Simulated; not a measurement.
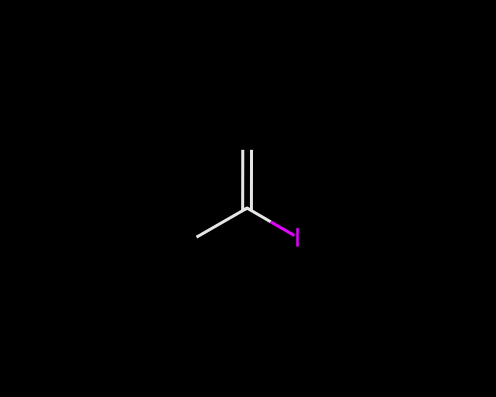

Computed geometry: PBE0-D4/def2-TZVP optimisation. No frequency run is at hand to confirm it as a minimum. Program: an electronic-structure code.

At this fixed geometry, give dipole (D), HOMO–LUMO gap (eV) at these levels: B3LYP-D4/def2-TZVPP; PBE-D4/def2-TZVPP; r2SCAN-D4/def2-TZVPP; ωB97M-V/def2-TZVPP.

```
               level  dipole (D)  HOMO–LUMO gap (eV)
 B3LYP-D4/def2-TZVPP        1.55                5.85
   PBE-D4/def2-TZVPP        1.54                4.33
r2SCAN-D4/def2-TZVPP        1.65                4.78
  ωB97M-V/def2-TZVPP        1.56               10.40
```

Cost: 4 timed runs behind this (inputs of 9 atoms) took 2.1 to 9 s of wall time each, on 4 threads of Arm Neoverse V1. The hosts were shared, so the times are rough. The program was a development build.
